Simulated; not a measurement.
**CaZrN2: how the settings move a single-point run**

Question: which choices in the input matter for CaZrN2? The cell is built on a prototype (ordering on rocksalt) and needn't be the phase found in nature.

Computed with an electronic-structure code (reference: DFT, PBEsol, plane waves, PAW, unless a step's input says otherwise).

1 further run of the same task is left out (for a known fault of the program).

## Step 1: Starting point

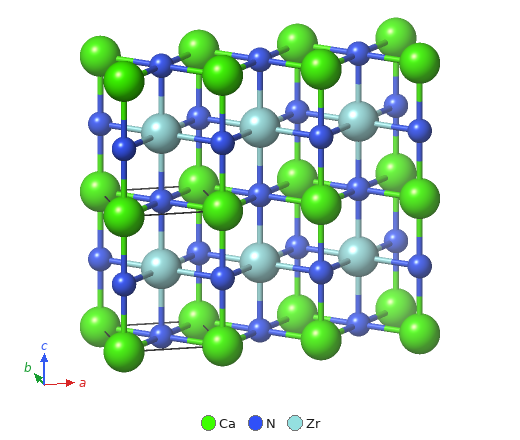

The starting structure, seen slightly off an axis (calcium green, nitrogen blue, zirconium light teal). 3×1×2 cells are drawn. Atoms on the faces are drawn again on the opposite ones.

Structure file:

```cif
data_structure
_symmetry_space_group_name_H-M 'P4/mmm'
_symmetry_Int_Tables_number 123
_cell_length_a 3.3491
_cell_length_b 3.3491
_cell_length_c 4.6214
_cell_angle_alpha 90.000
_cell_angle_beta 90.000
_cell_angle_gamma 90.000
_cell_volume 51.84
loop_
_atom_site_label
_atom_site_type_symbol
_atom_site_symmetry_multiplicity
_atom_site_Wyckoff_symbol
_atom_site_fract_x
_atom_site_fract_y
_atom_site_fract_z
_atom_site_occupancy
Ca1 Ca 1 a 0.00000 0.00000 0.00000 1
N1 N 1 b 0.00000 0.00000 0.50000 1
Zr1 Zr 1 d 0.50000 0.50000 0.50000 1
N2 N 1 c 0.50000 0.50000 0.00000 1
```

## Step 2: Baseline

Input file input.yaml:

```yaml
crystal:
  lattice:
    - [3.3491255339, 0.0, 0.0]
    - [0.0, 3.3491255339, 0.0]
    - [0.0, 0.0, 4.6214201287]
  atoms:
    - { symbol: Ca, position: [0.0, 0.0, 0.0] }
    - { symbol: "N", position: [0.0, 0.0, 0.5] }
    - { symbol: Zr, position: [0.5, 0.5, 0.5] }
    - { symbol: "N", position: [0.5, 0.5, 0.0] }
kpoints:
  mp_grid: { grid: [6, 6, 4] }
hamiltonian:
  xc: pbesol
scf:
  occupations: { method: fermi_dirac, width: 0.02 }
  n_extra_bands: 5
output:
  forces: true
  stress: true
  eigenvalues: true
```

Command:

```bash
> dft run input.yaml --threads 4 --pin off --max-ram 3686MiB --backend cpu --events-out ev --progress --plain --runs-dir out
```

The program printed (excerpt; [...] marks lines left out):

```text
Warning: RAYON_NUM_THREADS=4 ignored (pool sized by the plan → 4); use --threads N
scf.n_extra_bands = 5 over 16 filled bands (N_el = 32.0): the run solves 21 bands
[...]
Pseudopotentials: kind: paw
Pseudopotential: Ca, paw, valence charge 10, recommended cutoff 420 eV (normal), Ca.paw
Pseudopotential: N, paw, valence charge 5, recommended cutoff 420 eV (normal), N.paw
Pseudopotential: Zr, paw, valence charge 12, recommended cutoff 420 eV (normal), Zr.paw
Functional definition: PBEsol
[...]
Crystal: 4 atoms, lattice volume = 51.837 Å³
Basis set: ecut = 420 eV, 1039 PW (Γ), exchange–correlation on 48×48×64 points (8 copies of the dense FFT grid, shifted against one another)
Bands: 21, of which v1, the nominal top of the filled ones, is band 16 counted from 1 (15 counted from 0)
Symmetry: 16 space group operations
Space group: P4/mmm (ITA 123), of the structure as read, at distance tolerance 3.7e-5 Å
k-points: 30 of 144
[...]
SCF iter   1: F=—  HF=-6685.038207 eV  |F-HF|=—  |Δ(HF+E_count)|=         —  Δρ=1.56e-2  dr2=1.45e-1  ethr=1.77e-3  ⟨swp⟩=6.8  Hψ=3327  notcnv=0
[...]
SCF iter   7: F=-6685.006466 eV  HF=-6685.006466 eV  |F-HF|=2.45e-8  |Δ(HF+E_count)|=   3.61e-7  Δρ=4.78e-6  dr2=3.32e-8  ethr=3.13e-10  ⟨swp⟩=6.0  Hψ=2868  notcnv=0
[...]
SCF converged after 7 iterations
Free energy (F): -6685.006466 eV
[...]
E sigma→0 (E₀):  -6685.005699 eV
Entropy (-TS):   -0.001535 eV (-0.384 meV/atom)
Fermi energy:    11.967186 eV
[...]
--- Forces (eV/Å), atoms counted from 1 ---
  atom   1  Ca    -0.00000000     0.00000000     0.00000000
  atom   2  N     -0.00000000     0.00000000     0.00000000
  atom   3  Zr    -0.00000000    -0.00000000     0.00000000
  atom   4  N      0.00000000     0.00000000     0.00000000
[...]
--- Stress (GPa, compression-positive) ---
       -4.531169       0.000000       0.000000
        0.000000      -4.531169       0.000000
        0.000000       0.000000      -3.497619
  P = ⅓ Tr σ = -4.1867 GPa (-41.867 kbar)
--- Band table (eV; the first three rows and the last of 30) ---
  k-point 0: bands = ["-36.5747", "-25.2265", "-14.5586", "-14.5116", "-14.5116", "-6.6648", "-6.3129", "-6.3129", "-1.6662", "-0.4039", "10.1235", "10.8573", "10.8573", "11.0706", "12.0773", "12.4019", "12.4019", "14.3089", "14.3089", "15.1987", "15.8284"]
[...]
```

It took 1.3 s on 4 threads of Arm Neoverse N1, shared host; peak memory 0.35 GiB.

## Step 3: Changed: ecutwfc 250

input.yaml: that of step 2 with these lines changed.

```diff
@@ -21 +21,3 @@
   eigenvalues: true
+basis:
+  ecutwfc: 250
```

Command:

```bash
> dft run input.yaml --threads 4 --pin off --max-ram 3686MiB --backend cpu --events-out ev --progress --plain --runs-dir out
```

The program printed (excerpt; [...] marks lines left out):

```text
Warning: basis.ecutwfc = 250 eV is below the records' recommended 420 eV, and the density's cutoff is lower with it unless basis.ecutrho_ratio is high enough to keep the records' density cutoff: compare with a run at a higher cutoff
Warning: RAYON_NUM_THREADS=4 ignored (pool sized by the plan → 4); use --threads N
scf.n_extra_bands = 5 over 16 filled bands (N_el = 32.0): the run solves 21 bands
[...]
[... 5 set-up lines as earlier in the session ...]
[...]
Crystal: 4 atoms, lattice volume = 51.837 Å³
Basis set: ecut = 250 eV, 487 PW (Γ), exchange–correlation on 36×36×48 points (8 copies of the dense FFT grid, shifted against one another)
Bands: 21, of which v1, the nominal top of the filled ones, is band 16 counted from 1 (15 counted from 0)
[... 2 set-up lines as earlier in the session ...]
k-points: 30 of 144
[...]
SCF iter   1: F=—  HF=-6682.634388 eV  |F-HF|=—  |Δ(HF+E_count)|=         —  Δρ=4.31e-2  dr2=8.02e-1  ethr=1.77e-3  ⟨swp⟩=6.6  Hψ=3188  notcnv=0
[...]
SCF iter   7: F=-6682.476026 eV  HF=-6682.476026 eV  |F-HF|=1.43e-8  |Δ(HF+E_count)|=   5.09e-7  Δρ=1.07e-5  dr2=4.58e-8  ethr=3.13e-10  ⟨swp⟩=5.6  Hψ=2674  notcnv=0
[...]
SCF converged after 7 iterations
Free energy (F): -6682.476026 eV
[...]
E sigma→0 (E₀):  -6682.475223 eV
Entropy (-TS):   -0.001606 eV (-0.402 meV/atom)
Fermi energy:    12.021415 eV
[...]
--- Forces (eV/Å), atoms counted from 1 ---
  atom   1  Ca     0.00000000     0.00000000     0.00000000
  atom   2  N     -0.00000000    -0.00000000     0.00000000
  atom   3  Zr     0.00000000     0.00000000     0.00000000
  atom   4  N      0.00000000     0.00000000     0.00000000
[...]
--- Stress (GPa, compression-positive) ---
       -0.624321       0.000000       0.000000
        0.000000      -0.624321       0.000000
        0.000000       0.000000      -0.809989
  P = ⅓ Tr σ = -0.6862 GPa (-6.862 kbar)
--- Band table (eV; the first three rows and the last of 30) ---
[... band rows left out ...]
[...]
```

Run time: 0.92 s. Hardware: 4 threads of Arm Neoverse N1, shared host; peak memory 0.3 GiB.

Changing the cutoff moves the energy by +632.6 meV/atom, and the pressure goes from -4.2 to -0.7 GPa. The lower cutoff gives the higher energy: the smaller basis describes the state less well. The log warns that the cutoff is under what these potentials recommend, so the shift is basis error.

## Step 4: A run with other settings

input.yaml: that of step 2 with these lines changed.

```diff
@@ -15,3 +15,3 @@
 scf:
-  occupations: { method: fermi_dirac, width: 0.02 }
+  occupations: { method: fixed }
   n_extra_bands: 5
```

Command:

```bash
> dft run input.yaml --threads 4 --pin off --max-ram 3686MiB --backend cpu --events-out ev --progress --plain --runs-dir out
```

The program printed (excerpt; [...] marks lines left out):

```text
Warning: RAYON_NUM_THREADS=4 ignored (pool sized by the plan → 4); use --threads N
scf.n_extra_bands = 5 over 16 filled bands (N_el = 32.0): the run solves 21 bands
[...]
[... 5 set-up lines as earlier in the session ...]
[...]
Crystal: 4 atoms, lattice volume = 51.837 Å³
Basis set: ecut = 420 eV, 1039 PW (Γ), exchange–correlation on 48×48×64 points (8 copies of the dense FFT grid, shifted against one another)
Bands: 21, of which v1, the nominal top of the filled ones, is band 16 counted from 1 (15 counted from 0)
[... 2 set-up lines as earlier in the session ...]
k-points: 30 of 144
[...]
SCF iter   1: F=—  HF=-6685.011994 eV  |F-HF|=—  |Δ(HF+E_count)|=         —  Δρ=1.53e-2  dr2=1.39e-1  ethr=1.77e-3  ⟨swp⟩=4.6  Hψ=2697  notcnv=0  defer=59
[...]
SCF iter   9: F=-6684.986328 eV  HF=-6684.986328 eV  |F-HF|=8.36e-9  |Δ(HF+E_count)|=   6.80e-8  Δρ=3.66e-6  dr2=1.00e-8  ethr=3.13e-10  ⟨swp⟩=8.7  Hψ=3327  notcnv=0
WARN: a fill by count may have filled part of one level: at k-index 1 the highest filled band, 11.920528 eV, and the lowest empty band, 11.920528 eV, stand 0.000e0 eV apart, within the solve's uncertainty, 3.162e-4 eV. If they are one level, whatever splits it, however little, can move [...]
SCF converged after 9 iterations
Free energy (F): -6684.986328 eV
[...]
E sigma→0 (E₀):  -6684.986328 eV
Fermi energy:    12.435503 eV
[...]
--- Forces (eV/Å), atoms counted from 1 ---
  atom   1  Ca     0.00000000     0.00000000     0.00000000
  atom   2  N      0.00000000     0.00000000     0.00000000
  atom   3  Zr     0.00000000     0.00000000     0.00000000
  atom   4  N      0.00000000     0.00000000     0.00000000
[...]
--- Stress (GPa, compression-positive) ---
       -4.495316       0.000000       0.000000
        0.000000      -4.495316       0.000000
        0.000000       0.000000      -3.133521
  P = ⅓ Tr σ = -4.0414 GPa (-40.414 kbar)
--- Band table (eV; the first three rows and the last of 30) ---
[... band rows left out ...]
[...]
```

Run time: 1.6 s. Hardware: 4 threads of Arm Neoverse N1, shared host; peak memory 0.35 GiB.

## Step 5: Can this result be trusted?

The run converged and reported no error, with warnings (band overlap at count, metallic iterate, unresolved pair at count). Its log warns: «a fill by count may have filled part of one level: at k-index 1 the highest filled band, 11.920528 eV, and the lowest empty band, 11.920528 eV, stand 0.000e0 eV apart ...»

The suspect setting: scf.occupations.method is fixed; scf.occupations.width is missing. What could go wrong: fixed occupations where they can't hold. It still converged here, which does not make the setting sound.

The way back: set scf.occupations.method to fermi_dirac and scf.occupations.width to 0.02.

Changing the smearing moves the energy by +4.8 meV/atom (σ→0 values). Cost: 9 SCF cycles against 7.

## Step 6: Variant: ecutwfc 900

input.yaml: that of step 2 with these lines changed.

```diff
@@ -21 +21,3 @@
   eigenvalues: true
+basis:
+  ecutwfc: 900
```

Command:

```bash
> dft run input.yaml --threads 4 --pin off --max-ram 3686MiB --backend cpu --events-out ev --progress --plain --runs-dir out
```

The program printed (excerpt; [...] marks lines left out):

```text
Warning: RAYON_NUM_THREADS=4 ignored (pool sized by the plan → 4); use --threads N
scf.n_extra_bands = 5 over 16 filled bands (N_el = 32.0): the run solves 21 bands
[...]
[... 5 set-up lines as earlier in the session ...]
[...]
Crystal: 4 atoms, lattice volume = 51.837 Å³
Basis set: ecut = 900 eV, 3187 PW (Γ), exchange–correlation on 72×72×96 points (8 copies of the dense FFT grid, shifted against one another)
Bands: 21, of which v1, the nominal top of the filled ones, is band 16 counted from 1 (15 counted from 0)
[... 2 set-up lines as earlier in the session ...]
k-points: 30 of 144
[...]
SCF iter   1: F=—  HF=-6685.048266 eV  |F-HF|=—  |Δ(HF+E_count)|=         —  Δρ=1.54e-2  dr2=1.43e-1  ethr=1.77e-3  ⟨swp⟩=6.9  Hψ=3429  notcnv=0
[...]
SCF iter   7: F=-6685.017192 eV  HF=-6685.017192 eV  |F-HF|=2.97e-8  |Δ(HF+E_count)|=   2.88e-7  Δρ=5.78e-6  dr2=3.94e-8  ethr=3.13e-10  ⟨swp⟩=8.0  Hψ=2934  notcnv=0
[...]
SCF converged after 7 iterations
Free energy (F): -6685.017192 eV
[...]
E sigma→0 (E₀):  -6685.016425 eV
Entropy (-TS):   -0.001535 eV (-0.384 meV/atom)
Fermi energy:    11.967284 eV
[...]
--- Forces (eV/Å), atoms counted from 1 ---
  atom   1  Ca    -0.00000000    -0.00000000     0.00000000
  atom   2  N     -0.00000000    -0.00000000     0.00000000
  atom   3  Zr     0.00000000     0.00000000     0.00000000
  atom   4  N      0.00000000    -0.00000000     0.00000000
[...]
--- Stress (GPa, compression-positive) ---
       -4.522605       0.000000       0.000000
        0.000000      -4.522605       0.000000
        0.000000       0.000000      -3.490157
  P = ⅓ Tr σ = -4.1785 GPa (-41.785 kbar)
--- Band table (eV; the first three rows and the last of 30) ---
[... band rows left out ...]
[...]
```

It took 3.3 s on 4 threads of Arm Neoverse N1, shared host; peak memory 0.48 GiB.

Changing the cutoff moves the energy by -2.7 meV/atom. More plane waves (900 against 420 eV) lower the energy, so the reference carries about that much basis error. Cost: 3.3 s against 1.3 s.

## Step 7: Changed: xc_grid 3

input.yaml: that of step 2 with these lines changed.

```diff
@@ -21 +21,3 @@
   eigenvalues: true
+basis:
+  xc_grid: 3
```

Command:

```bash
> dft run input.yaml --threads 4 --pin off --max-ram 3686MiB --backend cpu --events-out ev --progress --plain --runs-dir out
```

The program printed (excerpt; [...] marks lines left out):

```text
Warning: RAYON_NUM_THREADS=4 ignored (pool sized by the plan → 4); use --threads N
scf.n_extra_bands = 5 over 16 filled bands (N_el = 32.0): the run solves 21 bands
[...]
[... 5 set-up lines as earlier in the session ...]
[...]
Crystal: 4 atoms, lattice volume = 51.837 Å³
Basis set: ecut = 420 eV, 1039 PW (Γ), exchange–correlation on 72×72×96 points (27 copies of the dense FFT grid, shifted against one another)
Bands: 21, of which v1, the nominal top of the filled ones, is band 16 counted from 1 (15 counted from 0)
[... 2 set-up lines as earlier in the session ...]
k-points: 30 of 144
[...]
SCF iter   1: F=—  HF=-6685.038266 eV  |F-HF|=—  |Δ(HF+E_count)|=         —  Δρ=1.56e-2  dr2=1.45e-1  ethr=1.77e-3  ⟨swp⟩=6.8  Hψ=3327  notcnv=0
[...]
SCF iter   7: F=-6685.006463 eV  HF=-6685.006463 eV  |F-HF|=2.44e-8  |Δ(HF+E_count)|=   3.58e-7  Δρ=4.80e-6  dr2=3.33e-8  ethr=3.13e-10  ⟨swp⟩=6.0  Hψ=2862  notcnv=0
[...]
SCF converged after 7 iterations
Free energy (F): -6685.006463 eV
[...]
E sigma→0 (E₀):  -6685.005696 eV
Entropy (-TS):   -0.001535 eV (-0.384 meV/atom)
Fermi energy:    11.967187 eV
[...]
--- Forces (eV/Å), atoms counted from 1 ---
  atom   1  Ca    -0.00000000     0.00000000     0.00000000
  atom   2  N     -0.00000000    -0.00000000     0.00000000
  atom   3  Zr     0.00000000     0.00000000     0.00000000
  atom   4  N      0.00000000     0.00000000     0.00000000
[...]
--- Stress (GPa, compression-positive) ---
       -4.531175       0.000000       0.000000
        0.000000      -4.531175       0.000000
        0.000000       0.000000      -3.497623
  P = ⅓ Tr σ = -4.1867 GPa (-41.867 kbar)
--- Band table (eV; the first three rows and the last of 30) ---
[... band rows left out ...]
[...]
```

Run time: 1.4 s. Hardware: 4 threads of Arm Neoverse N1, shared host; peak memory 0.36 GiB.

Changing the numerical grids leaves the energy as it was (0.0 meV/atom).

## Step 8: Changed: occupations.method gaussian, occupations.width 0.5

input.yaml: that of step 2 with these lines changed.

```diff
@@ -15,3 +15,3 @@
 scf:
-  occupations: { method: fermi_dirac, width: 0.02 }
+  occupations: { method: gaussian, width: 0.5 }
   n_extra_bands: 5
```

Command:

```bash
> dft run input.yaml --threads 4 --pin off --max-ram 3686MiB --backend cpu --events-out ev --progress --plain --runs-dir out
```

The program printed (excerpt; [...] marks lines left out):

```text
Warning: RAYON_NUM_THREADS=4 ignored (pool sized by the plan → 4); use --threads N
scf.n_extra_bands = 5 over 16 filled bands (N_el = 32.0): the run solves 21 bands
[...]
[... 5 set-up lines as earlier in the session ...]
[...]
Crystal: 4 atoms, lattice volume = 51.837 Å³
Basis set: ecut = 420 eV, 1039 PW (Γ), exchange–correlation on 48×48×64 points (8 copies of the dense FFT grid, shifted against one another)
Bands: 21, of which v1, the nominal top of the filled ones, is band 16 counted from 1 (15 counted from 0)
[... 2 set-up lines as earlier in the session ...]
k-points: 30 of 144
[...]
SCF iter   1: F=—  HF=-6685.081671 eV  |F-HF|=—  |Δ(HF+E_count)|=         —  Δρ=1.76e-2  dr2=2.01e-1  ethr=1.77e-3  ⟨swp⟩=5.4  Hψ=2979  notcnv=0
[...]
SCF iter   6: F=-6685.043589 eV  HF=-6685.043589 eV  |F-HF|=1.88e-8  |Δ(HF+E_count)|=   1.20e-7  Δρ=1.04e-5  dr2=8.00e-8  ethr=3.13e-10  ⟨swp⟩=6.2  Hψ=3027  notcnv=0
[...]
SCF converged after 6 iterations
Free energy (F): -6685.043589 eV
[...]
E sigma→0 (E₀):  -6685.001575 eV
Entropy (-TS):   -0.084028 eV (-21.007 meV/atom)
Fermi energy:    12.092938 eV
[...]
--- Forces (eV/Å), atoms counted from 1 ---
  atom   1  Ca    -0.00000000     0.00000000     0.00000000
  atom   2  N     -0.00000000    -0.00000000     0.00000000
  atom   3  Zr     0.00000000     0.00000000     0.00000000
  atom   4  N      0.00000000     0.00000000     0.00000000
[...]
--- Stress (GPa, compression-positive) ---
       -4.674055       0.000000       0.000000
        0.000000      -4.674055       0.000000
        0.000000       0.000000      -3.064661
  P = ⅓ Tr σ = -4.1376 GPa (-41.376 kbar)
--- Band table (eV; the first three rows and the last of 30) ---
[... band rows left out ...]
[...]
```

It took 1.2 s on 4 threads of Arm Neoverse N1, shared host; peak memory 0.35 GiB.

Changing the smearing moves the energy by +1.0 meV/atom (σ→0 values). Cost: 6 SCF cycles against 7.

## Step 9: A run with other settings

input.yaml: that of step 2 with these lines changed.

```diff
@@ -17,2 +17,4 @@
   n_extra_bands: 5
+  convergence: { dr2_threshold: 0.0001 }
+  max_iter: 97
 output:
```

Command:

```bash
> dft run input.yaml --threads 4 --pin off --max-ram 3686MiB --backend cpu --events-out ev --progress --plain --runs-dir out
```

The program printed (excerpt; [...] marks lines left out):

```text
Warning: scf.convergence.dr2_threshold = 1e-4 eV is looser than this run's default, which is 1e-7 eV or tighter. The error in the forces grows as the threshold's square root, so leave the key out unless less accurate forces are enough
Warning: output.stress: scf.convergence.dr2_threshold = 1e-4 eV is looser than the 4e-10 eV advised for a printed stress (1e-10 eV for each atom of the cell: 4). What an SCF threshold leaves in a stress goes as its square root, and in the free energy as the threshold itself, and one [...]
Warning: RAYON_NUM_THREADS=4 ignored (pool sized by the plan → 4); use --threads N
scf.n_extra_bands = 5 over 16 filled bands (N_el = 32.0): the run solves 21 bands
[...]
[... 5 set-up lines as earlier in the session ...]
[...]
Crystal: 4 atoms, lattice volume = 51.837 Å³
Basis set: ecut = 420 eV, 1039 PW (Γ), exchange–correlation on 48×48×64 points (8 copies of the dense FFT grid, shifted against one another)
Bands: 21, of which v1, the nominal top of the filled ones, is band 16 counted from 1 (15 counted from 0)
[... 2 set-up lines as earlier in the session ...]
k-points: 30 of 144
[...]
SCF iter   1: F=—  HF=-6685.038207 eV  |F-HF|=—  |Δ(HF+E_count)|=         —  Δρ=1.56e-2  dr2=1.45e-1  ethr=1.77e-3  ⟨swp⟩=6.8  Hψ=3327  notcnv=0
[...]
SCF iter   6: F=-6685.006465 eV  HF=-6685.006466 eV  |F-HF|=1.02e-6  |Δ(HF+E_count)|=   2.11e-6  Δρ=3.33e-5  dr2=1.30e-6  ethr=3.79e-8  ⟨swp⟩=5.0  Hψ=2275  notcnv=0
[...]
SCF converged after 6 iterations
Free energy (F): -6685.006465 eV
[...]
E sigma→0 (E₀):  -6685.005698 eV
Entropy (-TS):   -0.001535 eV (-0.384 meV/atom)
Fermi energy:    11.966760 eV
[...]
--- Forces (eV/Å), atoms counted from 1 ---
  atom   1  Ca    -0.00000000     0.00000000     0.00000000
  atom   2  N      0.00000000     0.00000000     0.00000000
  atom   3  Zr     0.00000000    -0.00000000     0.00000000
  atom   4  N      0.00000000     0.00000000     0.00000000
[...]
--- Stress (GPa, compression-positive) ---
       -4.531585       0.000000       0.000000
        0.000000      -4.531585       0.000000
        0.000000       0.000000      -3.499045
  P = ⅓ Tr σ = -4.1874 GPa (-41.874 kbar)
--- Band table (eV; the first three rows and the last of 30) ---
[... band rows left out ...]
[...]
```

Run time: 1.3 s. Hardware: 4 threads of Arm Neoverse N1, shared host; peak memory 0.35 GiB.

## Step 10: A look at that input

This run ends as converged, with warnings (force scf threshold loose, stress scf threshold loose). Its log warns: «scf.convergence.dr2_threshold = 1e-4 eV is looser than this run's default, which is 1e-7 eV or tighter. The error in the forces grows as the threshold's square root ...»

The suspect setting: scf.convergence.dr2_threshold is 0.0001. With so loose a criterion, "converged" says little: forces and stress carry the leftover error to first order.

To undo it: delete scf.convergence.dr2_threshold (the default then holds).

With the changed convergence setting the energy agrees within 0.5 meV/atom. Cost: 6 SCF cycles against 7.

## Step 11: All runs together

```csv
run,ending,energy change,pressure (GPa),gap (eV),force (eV/Å),cycles,time
reference,converged,0,-4.2,0.00,0.00,7,1.3 s
1: ecutwfc 250,converged,+632.6 meV/atom,-0.7,0.00,0.00,7,0.92 s
"2: occupations.method fixed, width left out",converged,+4.8 meV/atom (σ→0),-4.0,0.00,0.00,9,1.6 s
3: ecutwfc 900,converged,-2.7 meV/atom,-4.2,0.00,0.00,7,3.3 s
4: xc_grid 3,converged,0.0 meV/atom,-4.2,0.00,0.00,7,1.4 s
"5: occupations.method gaussian, occupations.width 0.5",converged,+1.0 meV/atom (σ→0),-4.1,0.00,0.00,6,1.2 s
6: dr2_threshold 0.0001,converged,0.0 meV/atom,-4.2,0.00,0.00,6,1.3 s
```

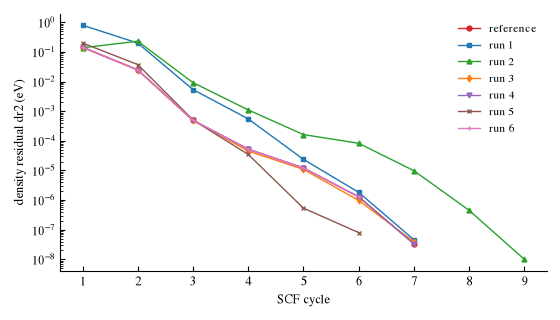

Residual by cycle in the longest SCF loop of each run; runs are numbered as in the table.

What this shows: Run 2 forced a fixed filling on bands that overlap, as the log warns, so it is not on the ground state. Run 1 ran under the cutoff that the potentials recommend, as the log warns, so basis error is mixed into its values, and swamps them where the cutoff is far short. Of the variants the dearest is «ecutwfc 900» (3.3 s), the cheapest «ecutwfc 250» (0.92 s), on a shared host.
